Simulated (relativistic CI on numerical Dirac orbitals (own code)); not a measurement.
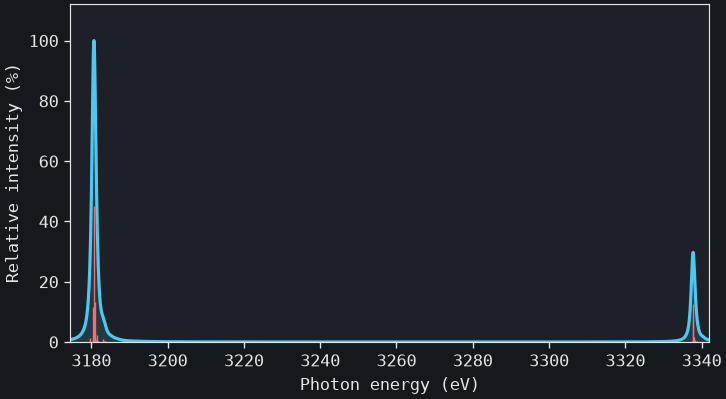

Computed core-level spectrum (absorption) of an ion of charge +4 in a field of D4h symmetry with 10Dq = 20,450, Ds = 430, Dt = −480 cm⁻¹. Sticks are the strongest transitions, on a scale of their own. Multiplet model: relativistic Dirac–Coulomb–Breit theory, one configuration a step, Slater integrals scaled by 0.8, 80 K, Voigt broadening (Lorentzian 0.96 eV, Gaussian 0.5 eV full widths), computed with a radial Dirac CI code.

**Identify the element and the shell or line.**

L₂,₃ X-ray absorption of Pd⁴⁺, initial configuration [Kr] 4d⁶. The main maxima lie at 3180.7 eV (100) and 3337.8 eV (30), heights in % of the largest; the centroid is at 3215.1 eV. The lower edge holds 0.78 of the intensity (branching ratio, edges parted at 3264 eV), and the core spin-orbit splitting of the orbitals is 162 eV. The ground state has S = 0.14.

Note: free-ion energies, so absolute edge positions are off by a few eV from solids.
